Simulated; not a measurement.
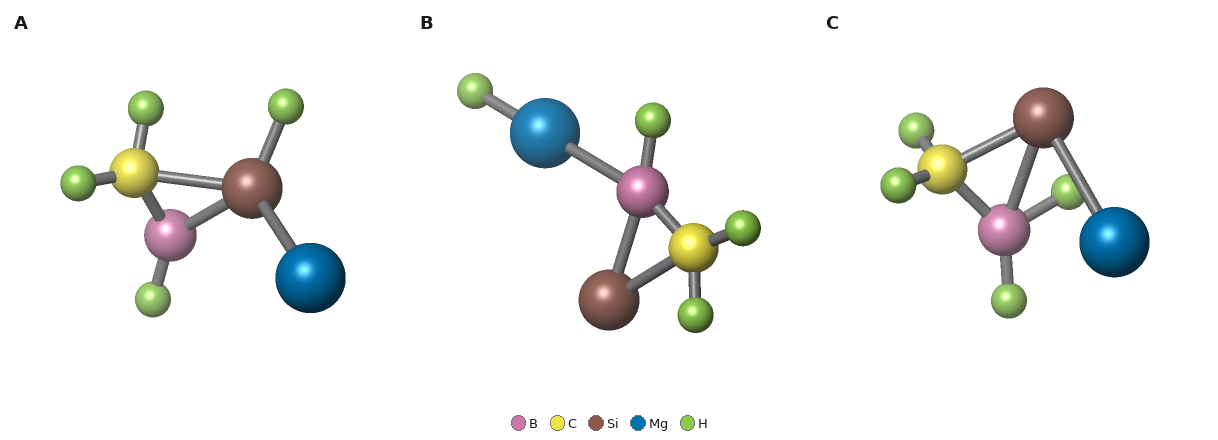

3 stationary structures of one formula. State: charge +1, singlet. Geometries: PBE0-D4/def2-TZVP. Electronic energies: RHF-CCSD(T) (frozen core)/def2-TZVPP, without zero-point energy. No frequency run is at hand to confirm each as a minimum. Each is one conformer, not always the lowest.

### Which is lowest in energy, and by how much?

C is lowest (C1); A lies 14.8 kcal/mol above it (C1), B lies 21.9 kcal/mol above it (Cs).

Cost: 3 timed runs behind this (CCSD(T)/def2-TZVPP; inputs of 8 atoms) took 45 to 50 s of wall time each, on 2 threads of Intel Xeon Platinum 8259CL. The hosts were shared, so the times are rough. The program was a development build.
